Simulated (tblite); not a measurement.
## Geometry relaxation of C$_{4}$H$_{14}$N$_{2}$SSi$_{2}$ (part 1 of 4)

System: C$_{4}$H$_{14}$N$_{2}$SSi$_{2}$.
Method: GFN2-xTB geometry optimisation, gas phase (tblite 0.8.0).

It belongs to a series of runs on one base structure; here: CH2 inserted into a C-C bond.

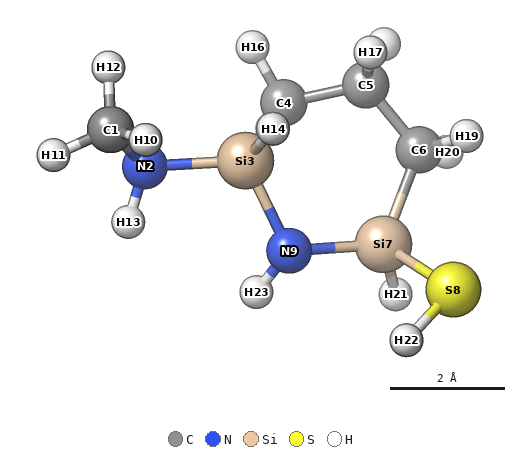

The input geometry (ball-and-stick view, seen at a tilt; atoms are numbered from 1 in the order of the input).

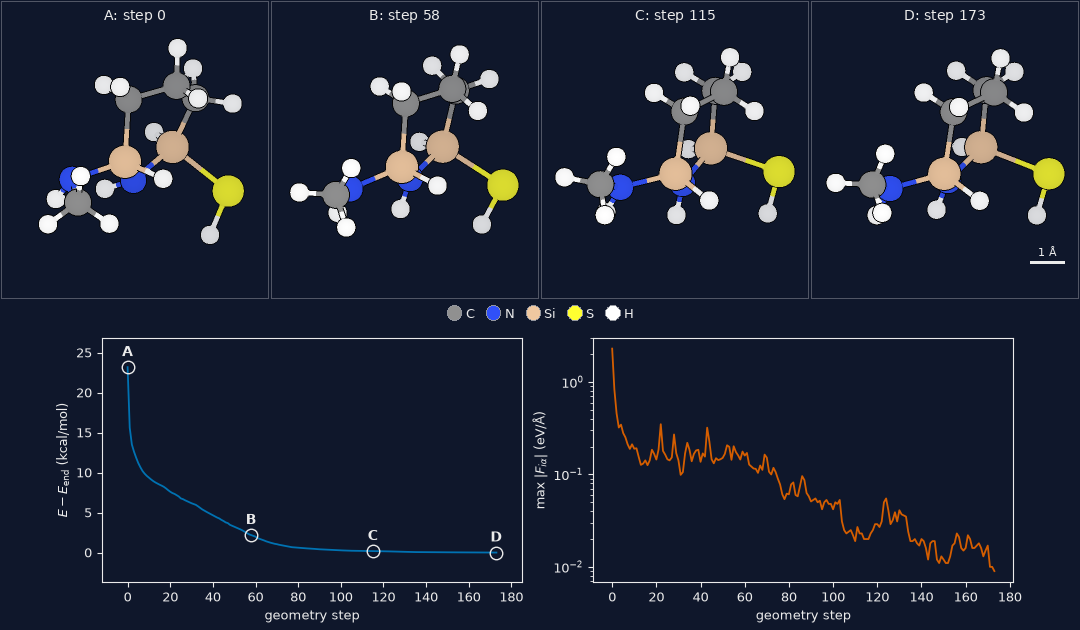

Frames of the relaxation (ball-and-stick view, seen at a tilt) above the curves, on which the letters mark them (steps are counted from 0).

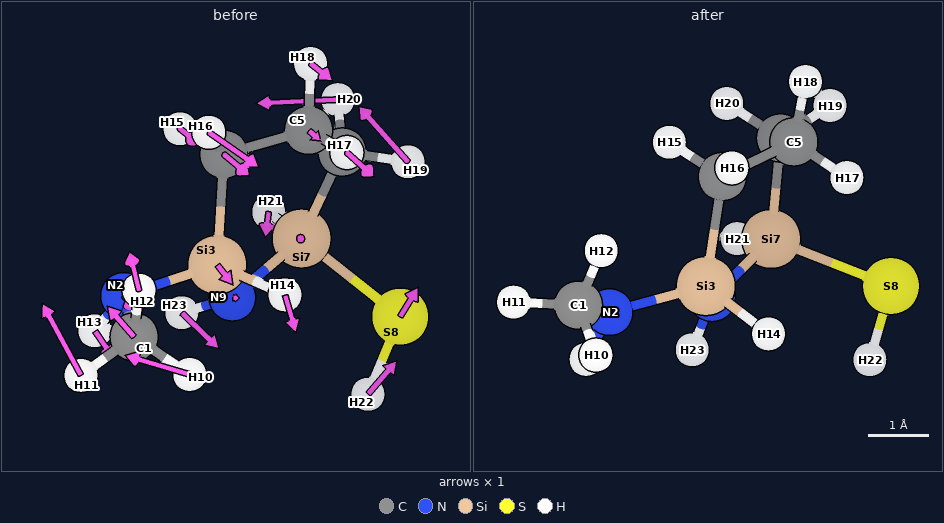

Before (left) and after (right) the relaxation, at one scale (ball-and-stick view, seen at a tilt). The pink arrows give the displacements, at true length. The atom that moves furthest after the best rigid fit is H19 (1.49 Å). By element the largest moves are H 1.49 Å, C 0.76 Å, S 0.63 Å, Si 0.45 Å, N 0.42 Å. Among the contacts that change: S8–H22 1.412 → 1.323 Å, C6–Si7 1.825 → 1.889 Å, N2–Si3 1.774 → 1.718 Å, C5–C6 1.482 → 1.528 Å. Among the angles that change: C1–N2–Si3 110.8° → 122.0°, Si3–N9–Si7 112.6° → 122.7°, Si7–S8–H22 105.8° → 96.2°. Over 173 geometry steps the energy falls by 23.2 kcal/mol. The largest force component goes from 2.3 to 0.009 eV/Å. (Atoms are counted from 1 in the order of the input.)

The input that produced these results follows, with the program's output.

Input file:
```
{"job": {"kind": "relax", "xc": "GFN2-xTB", "basis": "xTB"}, "charge": 0, "multiplicity": 1}
C      3.490600    -0.199400    -0.029100
N      2.370000     0.011700    -0.940400
Si     0.832000     0.018900    -0.057300
C     -0.247200    -1.408100    -0.567900
C     -1.385200    -1.544800     0.399300
C     -2.380400    -0.447300     0.411300
Si    -1.852200     1.222600    -0.103000
S     -2.372400     2.591800     1.490500
N     -0.134000     1.466800    -0.402800
H      3.313000     0.330300     0.947900
H      4.385100     0.220000    -0.530900
H      3.568800    -1.299300     0.145700
H      2.474200     0.880700    -1.474300
H      1.013300    -0.024300     1.401100
H     -0.543000    -1.348700    -1.625800
H      0.387200    -2.329100    -0.444900
H     -0.977800    -1.731200     1.420000
H     -1.926700    -2.491500     0.121900
H     -2.787000    -0.380300     1.459700
H     -3.244400    -0.752300    -0.208800
H     -2.653100     1.632700    -1.270100
H     -1.437400     3.646800     1.411800
H      0.101900     1.960800    -1.270900
```

The first line tells a small driver script what to run in tblite; the rest is the geometry in Å.

Launch command:
```bash
OMP_NUM_THREADS=1 python <driver script> task.json out
```

Output:
```
step      E/eV     max force
  0    -770.20724    2.473
  1    -770.53570    0.989
  2    -770.62650    0.549
  3    -770.66545    0.429
  4    -770.69773    0.463
  5    -770.72707    0.334
  6    -770.74995    0.324
  7    -770.77015    0.254
  8    -770.78471    0.233
  9    -770.79656    0.213
 10    -770.80656    0.196
 11    -770.81590    0.220
 12    -770.82459    0.186
 13    -770.83199    0.162
 14    -770.83845    0.147
 15    -770.84430    0.165
 16    -770.84973    0.139
 17    -770.85602    0.182
 18    -770.86444    0.238
 19    -770.87402    0.229
 20    -770.88263    0.174
 21    -770.88966    0.260
 22    -770.89432    0.457
 23    -770.90106    0.298
 24    -770.90827    0.256
 25    -770.91903    0.184
 26    -770.92291    0.167
 27    -770.92914    0.167
 28    -770.93459    0.305
 29    -770.93968    0.225
 30    -770.94504    0.152
 31    -770.94948    0.131
 32    -770.95368    0.119
 33    -770.96134    0.215
 34    -770.97007    0.279
 35    -770.97833    0.241
 36    -770.98522    0.170
 37    -770.99154    0.171
 38    -770.99757    0.207
 39    -771.00404    0.226
 40    -771.01040    0.184
 41    -771.01624    0.181
 42    -771.02261    0.164
 43    -771.02749    0.339
 44    -771.03532    0.273
 45    -771.04130    0.204
 46    -771.04887    0.150
 47    -771.05264    0.169
 48    -771.06195    0.158
 49    -771.06689    0.161
 50    -771.07210    0.155
 51    -771.07700    0.170
 52    -771.08187    0.214
 53    -771.08729    0.209
 54    -771.09321    0.207
 55    -771.09988    0.292
 56    -771.10695    0.265
 57    -771.11356    0.207
 58    -771.11756    0.153
 59    -771.12192    0.199
 60    -771.12619    0.177
 61    -771.13415    0.200
 62    -771.13809    0.146
 63    -771.14256    0.135
 64    -771.14669    0.135
 65    -771.15151    0.151
 66    -771.15544    0.136
 67    -771.15878    0.162
 68    -771.16192    0.142
 69    -771.16496    0.165
 70    -771.16691    0.153
 71    -771.16993    0.110
 72    -771.17222    0.101
 73    -771.17429    0.127
 74    -771.17671    0.129
 75    -771.17942    0.118
 76    -771.18167    0.091
 77    -771.18324    0.079
 78    -771.18422    0.068
 79    -771.18516    0.066
 80    -771.18607    0.063
 81    -771.18705    0.079
 82    -771.18808    0.085
 83    -771.18901    0.064
 84    -771.18971    0.063
 85    -771.19030    0.077
 86    -771.19101    0.101
 87    -771.19199    0.097
 88    -771.19305    0.065
 89    -771.19397    0.058
 90    -771.19466    0.052
 91    -771.19528    0.073
 92    -771.19588    0.064
 93    -771.19646    0.056
 94    -771.19692    0.057
 95    -771.19738    0.053
 96    -771.19797    0.056
 97    -771.19866    0.055
 98    -771.19930    0.067
 99    -771.19988    0.064
100    -771.20041    0.053
101    -771.20092    0.050
102    -771.20142    0.050
103    -771.20187    0.056
104    -771.20226    0.032
105    -771.20258    0.027
106    -771.20281    0.029
107    -771.20299    0.028
108    -771.20327    0.028
109    -771.20353    0.025
110    -771.20377    0.027
111    -771.20396    0.033
112    -771.20413    0.028
113    -771.20432    0.028
114    -771.20450    0.025
115    -771.20466    0.022
116    -771.20479    0.026
117    -771.20491    0.031
118    -771.20504    0.033
119    -771.20519    0.036
120    -771.20535    0.036
121    -771.20555    0.031
122    -771.20582    0.035
123    -771.20619    0.053
124    -771.20659    0.058
125    -771.20693    0.044
126    -771.20719    0.031
127    -771.20742    0.034
128    -771.20769    0.041
129    -771.20803    0.040
130    -771.20841    0.052
131    -771.20878    0.044
132    -771.20909    0.038
133    -771.20938    0.037
134    -771.20959    0.029
135    -771.20976    0.021
136    -771.20987    0.022
137    -771.21000    0.025
138    -771.21014    0.025
139    -771.21031    0.022
140    -771.21047    0.024
141    -771.21060    0.024
142    -771.21070    0.018
143    -771.21078    0.014
144    -771.21085    0.018
145    -771.21091    0.020
146    -771.21098    0.020
147    -771.21104    0.017
148    -771.21108    0.014
149    -771.21112    0.013
150    -771.21116    0.014
151    -771.21119    0.013
152    -771.21122    0.014
153    -771.21125    0.013
154    -771.21129    0.018
155    -771.21135    0.022
156    -771.21142    0.029
157    -771.21151    0.026
158    -771.21158    0.019
159    -771.21165    0.016
160    -771.21171    0.019
161    -771.21178    0.026
162    -771.21185    0.024
163    -771.21191    0.018
164    -771.21197    0.018
165    -771.21204    0.020
166    -771.21211    0.021
167    -771.21218    0.017
168    -771.21224    0.013
169    -771.21229    0.017
170    -771.21233    0.020
171    -771.21236    0.013
172    -771.21239    0.011
173    -771.21241    0.010
```

Trajectory as extended XYZ (Å, eV, eV/Å), 36 of the 174 frames kept, from step=0 to step=173:
```
23
Properties=species:S:1:pos:R:3:forces:R:3 step=0 energy=-770.20724
C     3.4906   -0.1994   -0.0291    0.0990   0.2810  -0.0550
N     2.3700    0.0117   -0.9404   -1.1260   0.6140   0.6490
Si    0.8320    0.0189   -0.0573    0.4240   1.0510  -0.6050
C    -0.2472   -1.4081   -0.5679    1.3150  -1.1720  -0.2520
C    -1.3852   -1.5448    0.3993    0.0140  -2.3000   0.2040
C    -2.3804   -0.4473    0.4113   -1.9200  -0.4880   1.3260
Si   -1.8522    1.2226   -0.1030    1.0150   2.1360  -0.7230
S    -2.3724    2.5918    1.4905    0.7870   1.0290   0.1240
N    -0.1340    1.4668   -0.4028   -0.1610  -0.4880  -0.4360
H     3.3130    0.3303    0.9479    0.5550  -0.5580  -0.7570
H     4.3851    0.2200   -0.5309   -0.2410  -0.5610   0.5720
H     3.5688   -1.2993    0.1457    0.1550   0.9510  -0.0840
H     2.4742    0.8807   -1.4743    0.1610  -0.5030   0.2970
H     1.0133   -0.0243    1.4011    0.0250   0.1390  -0.0480
H    -0.5430   -1.3487   -1.6258   -0.1360  -0.0880   0.4610
H     0.3872   -2.3291   -0.4449   -0.6250   0.5150  -0.4120
H    -0.9778   -1.7312    1.4200   -0.1220   0.2410  -0.6050
H    -1.9267   -2.4915    0.1219    0.2990   0.4800   0.3850
H    -2.7870   -0.3803    1.4597    0.1200  -0.0160  -0.8450
H    -3.2444   -0.7523   -0.2088    0.2730   0.2580   0.2050
H    -2.6531    1.6327   -1.2701    0.1970   0.0380   0.0060
H    -1.4374    3.6468    1.4118   -0.8890  -1.2700  -0.1470
H     0.1019    1.9608   -1.2709   -0.2160  -0.2880   0.7410
23
Properties=species:S:1:pos:R:3:forces:R:3 step=5 energy=-770.72707
C     3.4769   -0.1798   -0.0493    0.2340  -0.0140   0.1850
N     2.3245    0.0710   -0.8799    0.0600   0.1350  -0.0580
Si    0.8158    0.0459   -0.0582   -0.0240  -0.0760  -0.0130
C    -0.2085   -1.4470   -0.5559   -0.0670  -0.2780  -0.0460
C    -1.3893   -1.5996    0.3940   -0.0740  -0.1380   0.1310
C    -2.4005   -0.4423    0.4300   -0.1430  -0.1050   0.0820
Si   -1.8419    1.2959   -0.1053   -0.1550  -0.1570  -0.0260
S    -2.3607    2.6264    1.5132   -0.1790  -0.1060   0.1120
N    -0.1515    1.4341   -0.4292   -0.1880   0.0730  -0.0580
H     3.3756    0.2995    0.9194    0.1550   0.1410   0.2600
H     4.3920    0.1758   -0.5035    0.1200   0.0410  -0.2310
H     3.5829   -1.2417    0.1345   -0.0760  -0.2800  -0.0700
H     2.4942    0.8612   -1.4754   -0.0310   0.1330  -0.1580
H     1.0138    0.0055    1.3867   -0.0060   0.1440   0.2220
H    -0.5569   -1.3633   -1.5842   -0.0510   0.0030  -0.0500
H     0.3847   -2.3605   -0.4928   -0.0400  -0.0340  -0.0800
H    -0.9752   -1.7286    1.3959   -0.0340  -0.0380   0.0480
H    -1.9301   -2.5239    0.1455    0.0510   0.1260   0.0950
H    -2.8107   -0.3809    1.4470    0.0670  -0.0080  -0.1910
H    -3.2495   -0.7255   -0.2011    0.0790   0.1510  -0.0050
H    -2.6306    1.6566   -1.2868    0.1050   0.1640  -0.0250
H    -1.4606    3.5784    1.3790    0.1540   0.0010  -0.1620
H     0.1008    1.9695   -1.2405    0.0420   0.1220   0.0380
23
Properties=species:S:1:pos:R:3:forces:R:3 step=10 energy=-770.80656
C     3.5100   -0.1722   -0.0346   -0.0510   0.0270  -0.1190
N     2.3371    0.1382   -0.8346   -0.0070   0.0240   0.0990
Si    0.8052    0.0410   -0.0524    0.0680  -0.0470   0.0880
C    -0.2145   -1.4858   -0.5534    0.0000   0.1900   0.0300
C    -1.3948   -1.6241    0.4107    0.0140   0.1270  -0.0360
C    -2.4027   -0.4567    0.4285    0.0360   0.0820  -0.0730
Si   -1.8742    1.2912   -0.1038    0.0590  -0.0480   0.0010
S    -2.3817    2.6211    1.5372    0.0030  -0.1420  -0.1180
N    -0.1911    1.4104   -0.4545    0.0840  -0.1460  -0.0060
H     3.4598    0.3062    0.9507    0.1370  -0.0860  -0.1100
H     4.4150    0.1570   -0.5410   -0.0200  -0.0360  -0.0010
H     3.5663   -1.2551    0.1096   -0.0300   0.1370   0.0060
H     2.4961    0.8761   -1.5029    0.0200  -0.0380   0.1310
H     1.0055    0.0621    1.4130   -0.0700   0.0300  -0.1390
H    -0.5812   -1.3747   -1.5759   -0.0290   0.0020   0.0260
H     0.3764   -2.4039   -0.5331   -0.0860   0.0470   0.0640
H    -0.9812   -1.7410    1.4137   -0.0270   0.0000   0.0460
H    -1.9416   -2.5404    0.1791   -0.0530  -0.0600   0.0170
H    -2.8217   -0.3857    1.4318   -0.0300  -0.0500   0.0680
H    -3.2509   -0.6910   -0.2158    0.0140  -0.1750  -0.0670
H    -2.5976    1.7184   -1.3037   -0.0410   0.0850   0.0300
H    -1.4472    3.5269    1.3210    0.0540   0.0170  -0.0520
H     0.1043    2.0089   -1.2067   -0.0460   0.0590   0.1140
23
Properties=species:S:1:pos:R:3:forces:R:3 step=15 energy=-770.84430
C     3.5344   -0.1637   -0.0473    0.0510  -0.0540   0.0220
N     2.3446    0.1930   -0.7819    0.0250  -0.0090  -0.0300
Si    0.8123    0.0278   -0.0366   -0.0380   0.0760  -0.0540
C    -0.2277   -1.4798   -0.5434   -0.0150  -0.0630   0.0260
C    -1.4024   -1.6212    0.4235   -0.0030  -0.0640   0.0270
C    -2.4132   -0.4632    0.4183   -0.0500  -0.0850  -0.0030
Si   -1.8785    1.2717   -0.1215   -0.0500   0.0070  -0.0560
S    -2.3785    2.5892    1.5168    0.1080   0.0880   0.0170
N    -0.2037    1.3589   -0.4824   -0.0540   0.0500  -0.0670
H     3.5640    0.2937    0.9459    0.0020   0.0550  -0.0210
H     4.4306    0.1350   -0.5841    0.0000  -0.0460  -0.0740
H     3.5466   -1.2431    0.0927    0.0750  -0.0850  -0.0040
H     2.5007    0.8883   -1.4875   -0.0170   0.0950  -0.0020
H     0.9791    0.1075    1.4153    0.0120  -0.0830   0.1420
H    -0.6062   -1.3711   -1.5621    0.0000   0.0870   0.0300
H     0.3402   -2.4096   -0.5332    0.0440  -0.0270   0.0670
H    -0.9983   -1.7414    1.4320    0.0180   0.0950  -0.0040
H    -1.9514   -2.5448    0.2079    0.0330   0.0130  -0.0480
H    -2.8373   -0.4029    1.4226   -0.1030   0.0460  -0.0570
H    -3.2396   -0.7256   -0.2441   -0.0370  -0.0670   0.0010
H    -2.5856    1.7876   -1.2975   -0.0460  -0.0440   0.0090
H    -1.4337    3.4838    1.2656   -0.0660  -0.0360   0.0220
H     0.0990    2.0568   -1.1360    0.1130   0.0510   0.0580
23
Properties=species:S:1:pos:R:3:forces:R:3 step=20 energy=-770.88263
C     3.5673   -0.1767   -0.0700   -0.0330   0.0330  -0.0490
N     2.3545    0.2281   -0.7503   -0.0230  -0.0440   0.0190
Si    0.8117    0.0404   -0.0178    0.0530  -0.0120   0.0990
C    -0.2362   -1.4733   -0.5152    0.0770   0.0960   0.0360
C    -1.4142   -1.6219    0.4428    0.0150   0.0730   0.0110
C    -2.4497   -0.4899    0.3951   -0.0200   0.0590  -0.0690
Si   -1.8996    1.2451   -0.1582    0.0400   0.0300   0.0300
S    -2.3430    2.5637    1.5019   -0.0780  -0.0830   0.1110
N    -0.2259    1.3277   -0.5472    0.0390  -0.0840  -0.0340
H     3.6639    0.2989    0.9123   -0.0050  -0.0210  -0.0440
H     4.4431    0.0862   -0.6595   -0.0280  -0.0270  -0.0470
H     3.5670   -1.2581    0.0802   -0.0620   0.0520  -0.0160
H     2.5005    0.9411   -1.4458   -0.0150  -0.0310   0.1080
H     0.9551    0.0966    1.4538    0.0300  -0.0300  -0.1150
H    -0.6230   -1.3267   -1.5266    0.1000  -0.1150   0.0120
H     0.3227   -2.4106   -0.4918    0.0260   0.0820  -0.1100
H    -1.0080   -1.6946    1.4521   -0.0670  -0.0750   0.0720
H    -1.9419   -2.5535    0.2139    0.0750  -0.0460   0.1450
H    -2.9090   -0.4009    1.3837   -0.0140  -0.0110  -0.0770
H    -3.2472   -0.8130   -0.2747   -0.0660   0.1430  -0.0730
H    -2.6158    1.8262   -1.2905   -0.0730  -0.0820  -0.1020
H    -1.4239    3.4621    1.2209    0.0880   0.1030  -0.0350
H     0.1470    2.1299   -1.0259   -0.0590  -0.0120   0.1290
```

Time and hardware: the GFN2-xTB geometry optimisation behind this (23 atoms in its input) took 3.6 s of wall time on one thread of Arm Neoverse N1, with a peak memory of 0.18 GiB. The host was shared, so the time is rough.
